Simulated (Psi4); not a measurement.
Single-point calculation of GeH₂O₂

- system: GeH₂O₂, SMILES [OH][Ge][OH]
- method: MP2/def2-SVP, RHF (Psi4 1.11)

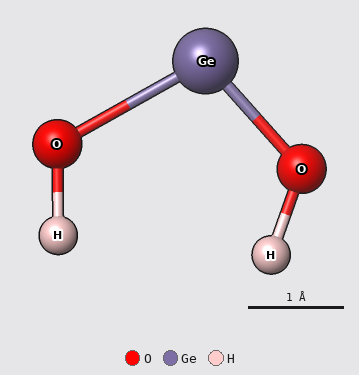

**Figure 1.** The structure (ball-and-stick view, seen on its broad side). Sticks mark near contacts. Bond lengths as drawn: Ge–O 1.52 to 1.79 Å and H–O 0.96 Å.

## Input (calc.in)
```
memory 1.6 GB

molecule molecule1 {
  0 1
  O     -1.187284    -0.218965    -0.192464
  Ge    -0.316400    -0.895800     0.855300
  O      1.281900    -0.142300     0.570200
  H     -0.787184     0.431335    -0.776564
  H      1.366400     0.513200    -0.127900
  units angstrom
  symmetry c1
}

set globals {
  basis def2-SVP
  num_frozen_docc 11
}

E, wfn = energy("mp2", return_wfn=True)
```

Run on 1 thread of Intel Xeon @ 2.50GHz (Skylake/Cascade Lake), 160 GiB of memory available, shared host.

Launch command:
```bash
psi4 calc.in calc.out -n 1
```

## What the program printed
```
Psi4 1.11 release

    SCF Algorithm Type (re)set to DF.

   => Loading Basis Set <=

    Name: DEF2-SVP
    Role: ORBITAL
    Keyword: BASIS

         ---------------------------------------------------------
                                   SCF
                              RHF Reference
                        1 Threads,   1525 MiB Core
         ---------------------------------------------------------

  ==> Geometry <==

    Molecular point group: c1
    Full point group: C1

    Geometry (in Angstrom), charge = 0, multiplicity = 1:

       Center              X                  Y                   Z               Mass
    ------------   -----------------  -----------------  -----------------  -----------------
         O           -0.990006163392     0.439306735490    -0.825811671529    15.994914619570
         GE          -0.119122163392    -0.237528264510     0.221952328471    73.921177761000
         O            1.479177836608     0.515971735490    -0.063147671529    15.994914619570
         H           -0.589906163392     1.089606735490    -1.409911671529     1.007825032230
         H            1.563677836608     1.171471735490    -0.761247671529     1.007825032230

  Running in c1 symmetry.

  Rotational constants: A =      0.59441  B =      0.29331  C =      0.19640 [cm^-1]
  Rotational constants: A =  17819.97639  B =   8793.34214  C =   5887.92255 [MHz]
  Nuclear repulsion =  205.038167575232251

  Charge       = 0
  Multiplicity = 1
  Electrons    = 50
  Nalpha       = 25
  Nbeta        = 25

  ==> Algorithm <==

  SCF Algorithm Type is DF.
  DIIS enabled.
  MOM disabled.
  Fractional occupation disabled.
  Guess Type is SAD.
  Energy threshold   = 1.00e-08
  Density threshold  = 1.00e-08
  Integral threshold = 1.00e-12

  ==> Primary Basis <==

  Basis Set: DEF2-SVP
    Blend: DEF2-SVP
    Number of shells: 30
    Number of basis functions: 70
    Number of Cartesian functions: 75
    Spherical Harmonics?: true
    Max angular momentum: 2

   => Loading Basis Set <=

    Name: (DEF2-SVP AUX)
    Role: JKFIT
    Keyword: DF_BASIS_SCF

  ==> Integral Setup <==

  DFHelper Memory: AOs need 0.019 GiB; user supplied 1.118 GiB.
  SCF_SUBTYPE=INCORE selected. In-core MEM_DF algorithm will be used.
  Using in-core AOs.

  ==> MemDFJK: Density-Fitted J/K Matrices <==

    J tasked:                   Yes
    K tasked:                   Yes
    wK tasked:                   No
    Memory [MiB]:              1144
    Algorithm:                 Core
    Schwarz Cutoff:           1E-12
    Mask sparsity (%):       0.4490
    Fitting Condition:        1E-10

   => Auxiliary Basis Set <=

  Basis Set: (DEF2-SVP AUX)
    Blend: DEF2-UNIVERSAL-JKFIT
    Number of shells: 122
    Number of basis functions: 456
    Number of Cartesian functions: 597
    Spherical Harmonics?: true
    Max angular momentum: 5

  Minimum eigenvalue in the overlap matrix is 1.6663431211E-02.
  Reciprocal condition number of the overlap matrix is 3.7677437850E-03.
    Using symmetric orthogonalization.

  ==> Pre-Iterations <==

  SCF Guess: Superposition of Atomic Densities via on-the-fly atomic UHF (no occupation information).

   -------------------------
    Irrep   Nso     Nmo
   -------------------------
     A         70      70
   -------------------------
    Total      70      70
   -------------------------

  ==> Iterations <==

                           Total Energy        Delta E     RMS |[F,P]|

   @DF-RHF iter SAD: -2221.60453286171696   -2.22160e+03   0.00000e+00
   @DF-RHF iter   1: -2224.91152085252133   -3.30699e+00   2.92615e-02 ADIIS/DIIS
   @DF-RHF iter   2: -2225.50405899300404   -5.92538e-01   2.14975e-02 ADIIS/DIIS
   @DF-RHF iter   3: -2225.85923851548432   -3.55180e-01   1.87577e-03 ADIIS/DIIS
   @DF-RHF iter   4: -2225.86310051099099   -3.86200e-03   2.56325e-04 ADIIS/DIIS
   @DF-RHF iter   5: -2225.86325307995912   -1.52569e-04   8.40774e-05 DIIS
   @DF-RHF iter   6: -2225.86327261017914   -1.95302e-05   1.78059e-05 DIIS
   @DF-RHF iter   7: -2225.86327403481801   -1.42464e-06   5.14082e-06 DIIS
   @DF-RHF iter   8: -2225.86327416799895   -1.33181e-07   2.32364e-06 DIIS
   @DF-RHF iter   9: -2225.86327418514702   -1.71481e-08   5.37794e-07 DIIS
   @DF-RHF iter  10: -2225.86327418693509   -1.78807e-09   8.75734e-08 DIIS
   @DF-RHF iter  11: -2225.86327418699057   -5.54792e-11   2.42050e-08 DIIS
   @DF-RHF iter  12: -2225.86327418699602   -5.45697e-12   6.58062e-09 DIIS
  Energy and wave function converged.

  ==> Post-Iterations <==

    Orbital Energies [Eh]
    ---------------------

    Doubly Occupied:

       1A   -405.192980     2A    -52.121497     3A    -46.222685
       4A    -46.221206     5A    -46.219936     6A    -20.579987
       7A    -20.535097     8A     -7.188249     9A     -5.165865
      10A     -5.165728    11A     -5.160202    12A     -1.666422
      13A     -1.643623    14A     -1.641735    15A     -1.635300
      16A     -1.632514    17A     -1.376983    18A     -1.278035
      19A     -0.792398    20A     -0.688740    21A     -0.627776
      22A     -0.584652    23A     -0.503897    24A     -0.490162
      25A     -0.355213

    Virtual:

      26A      0.085510    27A      0.149128    28A      0.173957
      29A      0.236994    30A      0.272195    31A      0.332788
      32A      0.509408    33A      0.546240    34A      0.606751
      35A      0.622114    36A      0.665584    37A      0.675105
      38A      0.784931    39A      0.848879    40A      0.940547
      41A      1.041019    42A      1.227667    43A      1.248648
      44A      1.312658    45A      1.382599    46A      1.409232
      47A      1.432730    48A      1.487892    49A      1.596039
      50A      1.694212    51A      1.738110    52A      1.927744
      53A      1.959741    54A      2.489234    55A      2.560969
      56A      2.659098    57A      2.679381    58A      2.706332
      59A      2.770049    60A      2.868177    61A      3.037296
      62A      3.115550    63A      3.234450    64A      3.293073
      65A      3.313819    66A      3.353269    67A      3.481498
      68A      3.903716    69A      4.046926    70A      4.142703

    Final Occupation by Irrep:
              A
    DOCC [    25 ]
    NA   [    25 ]
    NB   [    25 ]

  @DF-RHF Final Energy: -2225.86327418699602

   => Energetics <=

    Nuclear Repulsion Energy =            205.0381675752322508
    One-Electron Energy =               -3512.4211246094528178
    Two-Electron Energy =                1081.5196828472242032
    Total Energy =                      -2225.8632741869960228

Computation Completed

Properties will be evaluated at   0.000000,   0.000000,   0.000000 [a0]

Properties computed using the SCF density matrix

 Multipole Moments:

 ------------------------------------------------------------------------------------
     Multipole            Electronic (a.u.)      Nuclear  (a.u.)        Total (a.u.)
 ------------------------------------------------------------------------------------

 L = 1.  Multiply by 2.5417464519 to convert [e a0] to [Debye]
 Dipole X            :         -2.2343993            2.0319012           -0.2024980
 Dipole Y            :         -3.5959451            4.3509088            0.7549637
 Dipole Z            :          3.2125471           -4.1202825           -0.9077353
 Magnitude           :                                                    1.1978978

 ------------------------------------------------------------------------------------

	total time  =          2 seconds =       0.03 minutes

  //>>>>>>>>>>>>>>>>>>>>>>>>>>>>>>>>>>>//
  //               DFMP2               //
  //<<<<<<<<<<<<<<<<<<<<<<<<<<<<<<<<<<<//

   => Loading Basis Set <=

    Name: (DEF2-SVP AUX)
    Role: RIFIT
    Keyword: DF_BASIS_MP2

	 --------------------------------------------------------
	                          DF-MP2
	      2nd-Order Density-Fitted Moller-Plesset Theory
	              RMP2 Wavefunction,   1 Threads

	 --------------------------------------------------------

   => Auxiliary Basis Set <=

  Basis Set: (DEF2-SVP AUX)
    Blend: DEF2-SVP-RI
    Number of shells: 77
    Number of basis functions: 251
    Number of Cartesian functions: 304
    Spherical Harmonics?: true
    Max angular momentum: 4

	 --------------------------------------------------------
	                 NBF =    70, NAUX =   251
	 --------------------------------------------------------
	   CLASS    FOCC     OCC    AOCC    AVIR     VIR    FVIR
	   PAIRS      11      25      14      45      45       0
	 --------------------------------------------------------

	-----------------------------------------------------------
	 ==================> DF-MP2 Energies <====================
	-----------------------------------------------------------
	 Reference Energy          =   -2225.8632741869960228 [Eh]
	 Singles Energy            =      -0.0000000000000000 [Eh]
	 Same-Spin Energy          =      -0.1682528671261160 [Eh]
	 Opposite-Spin Energy      =      -0.4176578426018471 [Eh]
	 Correlation Energy        =      -0.5859107097279631 [Eh]
	 Total Energy              =   -2226.4491848967240912 [Eh]
	-----------------------------------------------------------
	 ================> DF-SCS-MP2 Energies <==================
	-----------------------------------------------------------
	 SCS Same-Spin Scale       =       0.3333333333333333 [-]
	 SCS Opposite-Spin Scale   =       1.2000000000000000 [-]
	 SCS Same-Spin Energy      =      -0.0560842890420386 [Eh]
	 SCS Opposite-Spin Energy  =      -0.5011894111222165 [Eh]
	 SCS Correlation Energy    =      -0.5572737001642551 [Eh]
	 SCS Total Energy          =   -2226.4205478871604100 [Eh]
	-----------------------------------------------------------

	total time  =          0 seconds =       0.00 minutes

    Psi4 run time: 0:00:01.95
```

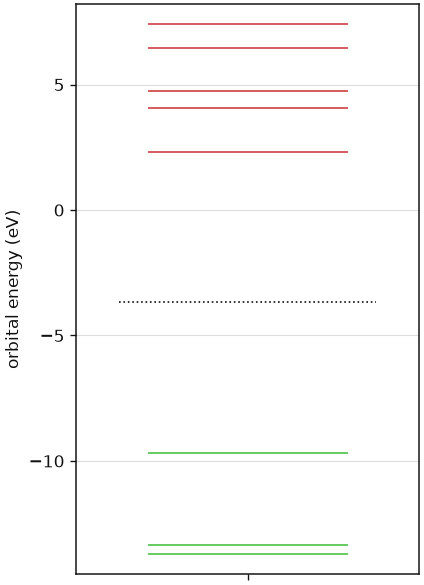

**Figure 2.** Orbital energies near the frontier (SCF reference); the dotted line parts filled from empty levels, and levels within 0.02 eV of each other stand side by side. Highest filled −9.67 eV, lowest empty 2.33 eV, 12.00 eV apart.

## Results in brief

| quantity | value |
| --- | --- |
| outcome | converged |
| total energy | −2226.449185 hartree |
| SCF energy | −2225.863274 hartree |
| MP2 energy | −2226.449185 hartree |
| correlation energy | −0.585911 hartree |
| basis functions | 70 |
| HOMO of the SCF reference | −9.67 eV |
| LUMO of the SCF reference | 2.33 eV |
| wall time | 3.6 s |
| peak memory | 0.22 GiB |
